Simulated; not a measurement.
**Geometry relaxation of C$_{2}$H$_{4}$O**

The run: geometry relaxation of C$_{2}$H$_{4}$O. Method and program: RKS r2SCAN-D4/def2-TZVPP.

Figures and captions count atoms from 1; the log counts them from 0 in places.

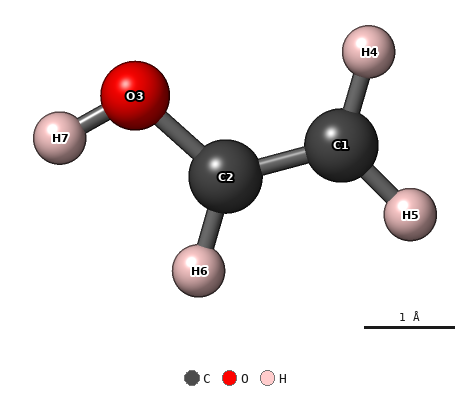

Fig. 1: The starting structure (ball-and-stick view, seen on its broad side; atoms are numbered from 1 in the order of the input).

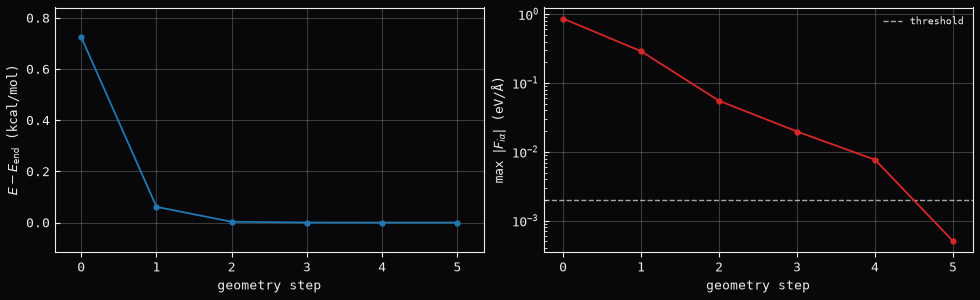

Fig. 2: Progress of the relaxation, step by step (the first geometry is step 0 here and step 1 in the log).

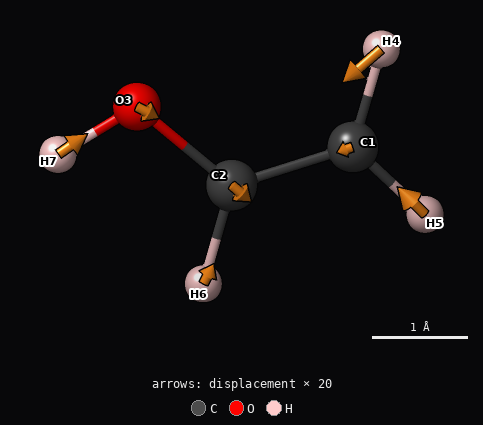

Fig. 3: The starting structure with the displacements as orange arrows, magnified 20 times (ball-and-stick view, seen at a tilt). The two geometries are laid on each other by the best rigid fit. After 5 geometry steps the energy has fallen by 0.72 kcal/mol. Largest force component: 0.86 eV/Å at the start, 0.00051 eV/Å at the end. H4 moves most after the best rigid fit: 0.028 Å. By element the largest moves are H 0.028 Å, C 0.015 Å, O 0.015 Å. Distances before and after: C2–H6 1.107 → 1.087 Å, C1–H4 1.100 → 1.082 Å, C1–C2 1.345 → 1.327 Å, O3–H7 0.972 → 0.960 Å. (Atoms are counted from 1 in the order of the input.)

These pictures come from the run below.

**Input file**
```yaml
crystal:
  periodic: [false, false, false]
  atoms:
    - { symbol: C, position_ang: [1.27349238, 0.04776843, -0.03970904] }
    - { symbol: C, position_ang: [0.01881083, -0.20527813, 0.37307836] }
    - { symbol: O, position_ang: [-1.08413397, 0.1654053, -0.33823108] }
    - { symbol: H, position_ang: [1.46686743, 0.57421476, -0.98616549] }
    - { symbol: H, position_ang: [2.12280807, -0.2749815, 0.57592825] }
    - { symbol: H, position_ang: [-0.17158605, -0.73515447, 1.32565716] }
    - { symbol: H, position_ang: [-1.87557868, -0.1193344, 0.14894184] }
basis:
  gaussian: { orbitals: def2-TZVPP }
hamiltonian:
  xc: r2scan
  dispersion: d4
relax:
  f_tol: 0.002
  max_steps: 150
```

Run as:
```bash
dft run input.yaml --threads 4 --pin off --max-ram 10240MiB --backend cpu --events-out ev --progress --plain --runs-dir out
```

**Log**
```
The last accepted step is kept in [file] (removed where the run ends without a failure and the disk answers)
Engine: dft, aarch64-unknown-linux-gnu
Functional definition: r2SCAN
  parameter k0 = 0.174
  parameter k1 = 0.065
  parameter a1 = 4.9479
  exchange = r2scan_x(k0 = k0, k1 = k1, a1 = a1)
  correlation = r2scan_c
747 factors; their error is unknown
mean field evaluation 1: about -4177.3812 eV, gradient 5.9e1 eV
mean field evaluation 2: about -4171.3612 eV, gradient 7.8e1 eV
mean field evaluation 4: about -4184.7151 eV, gradient 5.2e0 eV
mean field evaluation 8: about -4184.7760 eV, gradient 2.4e-1 eV
mean field evaluation 16: about -4184.7589 eV, gradient 5.5e-5 eV
mean field -4184.75890448 eV, -153.7870532083 hartree, gradient 5.7e-5 eV, S^2 0.000000; 0 other end points of the search recorded, 0 dependent functions left out
the calculation of the forces begins
reference -4184.75891353 eV, -153.7870535409 hartree; 12, 12 occupied and 137, 137 virtual orbitals, 747 factors
relax step   1: F+E_penalty+E_count = -4184.77705470 eV  Δ(F+E_penalty+E_count) = +0.000e0 eV  max|allowed force component| = 8.617e-1 eV/Å  Δτ_max = 0.0000 Å  (28 SCF iters, accepted)
these checks for a lower state are left out or cut short: starts, cluster_reference, orbital_swaps, neighbouring_geometries, increment
747 factors; their error is unknown
mean field -4184.78765572 eV, -153.7881097967 hartree, gradient 1.9e-5 eV, S^2 0.000000; 0 other end points of the search recorded, 0 dependent functions left out
the calculation of the forces begins
reference -4184.78766472 eV, -153.7881101276 hartree; 12, 12 occupied and 137, 137 virtual orbitals, 747 factors
relax step   2: F+E_penalty+E_count = -4184.80581492 eV  Δ(F+E_penalty+E_count) = -2.876e-2 eV  max|allowed force component| = 2.892e-1 eV/Å  Δτ_max = 0.0195 Å  (35 SCF iters, accepted)
these checks for a lower state are left out or cut short: starts, cluster_reference, orbital_swaps, neighbouring_geometries, increment
747 factors; their error is unknown
mean field -4184.79018379 eV, -153.7882027016 hartree, gradient 1.9e-5 eV, S^2 0.000000; 0 other end points of the search recorded, 0 dependent functions left out
the calculation of the forces begins
reference -4184.79019278 eV, -153.7882030319 hartree; 12, 12 occupied and 137, 137 virtual orbitals, 747 factors
relax step   3: F+E_penalty+E_count = -4184.80834394 eV  Δ(F+E_penalty+E_count) = -2.529e-3 eV  max|allowed force component| = 5.511e-2 eV/Å  Δτ_max = 0.0071 Å  (35 SCF iters, accepted)
these checks for a lower state are left out or cut short: starts, cluster_reference, orbital_swaps, neighbouring_geometries, increment
747 factors; their error is unknown
mean field evaluation 32: about -4184.8034 eV, gradient 6.0e-1 eV
mean field -4184.79030943 eV, -153.7882073188 hartree, gradient 1.9e-5 eV, S^2 0.000000; 0 other end points of the search recorded, 0 dependent functions left out
the calculation of the forces begins
reference -4184.79031842 eV, -153.7882076493 hartree; 12, 12 occupied and 137, 137 virtual orbitals, 747 factors
relax step   4: F+E_penalty+E_count = -4184.80846959 eV  Δ(F+E_penalty+E_count) = -1.256e-4 eV  max|allowed force component| = 1.972e-2 eV/Å  Δτ_max = 0.0039 Å  (35 SCF iters, accepted)
these checks for a lower state are left out or cut short: starts, cluster_reference, orbital_swaps, neighbouring_geometries, increment
747 factors; their error is unknown
mean field -4184.79031789 eV, -153.7882076296 hartree, gradient 1.9e-5 eV, S^2 0.000000; 0 other end points of the search recorded, 0 dependent functions left out
the calculation of the forces begins
reference -4184.79032688 eV, -153.7882079601 hartree; 12, 12 occupied and 137, 137 virtual orbitals, 747 factors
relax step   5: F+E_penalty+E_count = -4184.80847721 eV  Δ(F+E_penalty+E_count) = -7.624e-6 eV  max|allowed force component| = 7.678e-3 eV/Å  Δτ_max = 0.0006 Å  (36 SCF iters, accepted)
these checks for a lower state are left out or cut short: starts, cluster_reference, orbital_swaps, neighbouring_geometries, increment
747 factors; their error is unknown
mean field -4184.79031922 eV, -153.7882076787 hartree, gradient 1.9e-5 eV, S^2 0.000000; 0 other end points of the search recorded, 0 dependent functions left out
the calculation of the forces begins
reference -4184.79032822 eV, -153.7882080092 hartree; 12, 12 occupied and 137, 137 virtual orbitals, 747 factors
relax step   6: F+E_penalty+E_count = -4184.80847875 eV  Δ(F+E_penalty+E_count) = -1.535e-6 eV  max|allowed force component| = 5.046e-4 eV/Å  Δτ_max = 0.0002 Å  (35 SCF iters, accepted)
747 factors; their error is unknown
mean field evaluation 64: about -4184.8025 eV, gradient 8.3e-1 eV
mean field -4184.79031922 eV, -153.7882076787 hartree, gradient 1.9e-5 eV, S^2 0.000000; 1 other end points of the search recorded, 0 dependent functions left out
the calculation of the forces begins
reference -4184.79032822 eV, -153.7882080092 hartree; 12, 12 occupied and 137, 137 virtual orbitals, 747 factors
Total energy: -4184.80848774 eV, -153.7888753594 hartree
Atom 0 at     1.264581     0.045858    -0.036454 Å, force     0.000014    -0.000160     0.000014 eV/Å
Atom 1 at     0.031066    -0.209441     0.381169 Å, force     0.000505    -0.000336    -0.000027 eV/Å
Atom 2 at    -1.070825     0.162659    -0.332760 Å, force    -0.000024     0.000368    -0.000499 eV/Å
Atom 3 at     1.447169     0.564189    -0.968660 Å, force    -0.000076     0.000074     0.000109 eV/Å
Atom 4 at     2.105824    -0.268231     0.562823 Å, force    -0.000115     0.000074     0.000008 eV/Å
Atom 5 at    -0.166895    -0.729297     1.315373 Å, force    -0.000089     0.000163     0.000042 eV/Å
Atom 6 at    -1.860239    -0.113096     0.138010 Å, force    -0.000214    -0.000182     0.000353 eV/Å
Dipole moment:    -0.236098    -0.156455     0.274737 e Å
```

**Trajectory as extended XYZ (Å, eV, eV/Å), 6 frames, from step=1 to step=6**
```
7
Properties=species:S:1:pos:R:3:forces:R:3 step=1 energy=-4184.77705
C     1.2735    0.0478   -0.0397   -0.4027  -0.0325   0.0449
C     0.0188   -0.2053    0.3731    0.8617  -0.1356   0.2766
O    -1.0841    0.1654   -0.3382   -0.3898  -0.2102   0.3665
H     1.4669    0.5742   -0.9862   -0.0997  -0.2878   0.5179
H     2.1228   -0.2750    0.5759   -0.4944   0.1753  -0.3363
H    -0.1716   -0.7352    1.3257    0.0578   0.2973  -0.5357
H    -1.8756   -0.1193    0.1489    0.4672   0.1936  -0.3339
7
Properties=species:S:1:pos:R:3:forces:R:3 step=2 energy=-4184.80581
C     1.2660    0.0465   -0.0375   -0.0942   0.0116  -0.0250
C     0.0262   -0.2068    0.3761    0.2892  -0.0706   0.1386
O    -1.0757    0.1639   -0.3353   -0.1431  -0.0623   0.1081
H     1.4544    0.5669   -0.9731   -0.0217  -0.0815   0.1464
H     2.1066   -0.2716    0.5688   -0.1269   0.0491  -0.0927
H    -0.1642   -0.7299    1.3168   -0.0163   0.0911  -0.1663
H    -1.8626   -0.1163    0.1438    0.1130   0.0626  -0.1092
7
Properties=species:S:1:pos:R:3:forces:R:3 step=3 energy=-4184.80834
C     1.2641    0.0460   -0.0369   -0.0153   0.0093  -0.0167
C     0.0297   -0.2082    0.3787    0.0551  -0.0147   0.0282
O    -1.0726    0.1629   -0.3332   -0.0115   0.0009  -0.0027
H     1.4499    0.5639   -0.9684    0.0028   0.0047  -0.0075
H     2.1028   -0.2691    0.5649    0.0112  -0.0026   0.0035
H    -0.1639   -0.7284    1.3135   -0.0257  -0.0014   0.0029
H    -1.8594   -0.1144    0.1407   -0.0166   0.0037  -0.0077
7
Properties=species:S:1:pos:R:3:forces:R:3 step=4 energy=-4184.80847
C     1.2644    0.0459   -0.0366    0.0031  -0.0031   0.0057
C     0.0310   -0.2097    0.3815    0.0126   0.0080  -0.0142
O    -1.0703    0.1627   -0.3329   -0.0197  -0.0044   0.0073
H     1.4471    0.5643   -0.9688   -0.0032  -0.0022   0.0037
H     2.1055   -0.2682    0.5627    0.0028   0.0002  -0.0001
H    -0.1670   -0.7294    1.3156   -0.0006  -0.0024   0.0043
H    -1.8599   -0.1131    0.1380    0.0050   0.0038  -0.0067
7
Properties=species:S:1:pos:R:3:forces:R:3 step=5 energy=-4184.80848
C     1.2647    0.0458   -0.0364    0.0002   0.0018  -0.0031
C     0.0311   -0.2094    0.3810   -0.0056  -0.0041   0.0077
O    -1.0709    0.1626   -0.3327    0.0018   0.0024  -0.0043
H     1.4472    0.5642   -0.9686    0.0008   0.0004  -0.0009
H     2.1060   -0.2682    0.5628   -0.0008  -0.0004   0.0007
H    -0.1670   -0.7292    1.3153    0.0017   0.0008  -0.0017
H    -1.8604   -0.1131    0.1380    0.0019  -0.0008   0.0015
7
Properties=species:S:1:pos:R:3:forces:R:3 step=6 energy=-4184.80848
C     1.2646    0.0459   -0.0365    0.0000  -0.0002   0.0000
C     0.0311   -0.2094    0.3812    0.0005  -0.0003   0.0000
O    -1.0708    0.1627   -0.3328    0.0000   0.0004  -0.0005
H     1.4472    0.5642   -0.9687   -0.0001   0.0001   0.0001
H     2.1058   -0.2682    0.5628   -0.0001   0.0001   0.0000
H    -0.1669   -0.7293    1.3154   -0.0001   0.0002   0.0000
H    -1.8602   -0.1131    0.1380   -0.0002  -0.0002   0.0004
```

**Results in brief**

- outcome: converged
- total energy: −4184.8085 eV
- mean-field energy: −4184.7903 eV
- SCF solution under orbital rotations: stable
- largest force (length of the vector) at the end: 0.001 eV/Å
- hardware: 4 threads of Arm Neoverse V2, 24 GiB of memory available, shared host
- wall time: 7.8 s (CPU time 29 s)
- peak memory: 0.23 GiB
